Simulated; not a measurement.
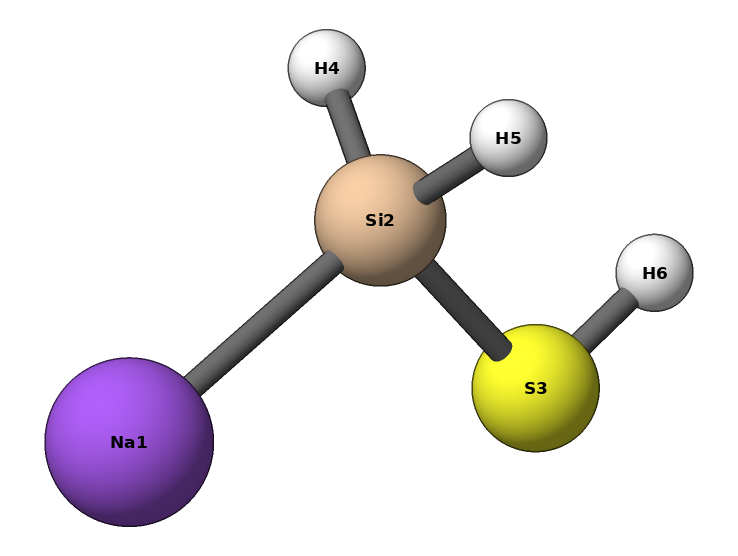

The questions are on Mulliken charges. Computed geometry: PBE0-D4/def2-TZVP optimisation. No frequency run is at hand to confirm it as a minimum. Level of theory: RKS PBE0-D4/def2-TZVP.

Q: Which atom carries the highest charge (most positive or least negative)?

A: Na1 (0.50 e).

Q: And the lowest?

A: S3 (−0.40 e).

Give the Mulliken charges atom by atom.

```tsv
atom	value (e)
Na1	0.50
Si2	−0.16
S3	−0.40
H4	−0.05
H5	−0.05
H6	0.15
```

Mulliken values depend strongly on the basis set and can even reverse the polarity of a bond.

Cost: the PBE0-D4/def2-TZVP relaxation behind this (6 atoms in its input) took 32 s of wall time on 2 threads of Arm Neoverse V2. The host was shared, and the program was a development build.
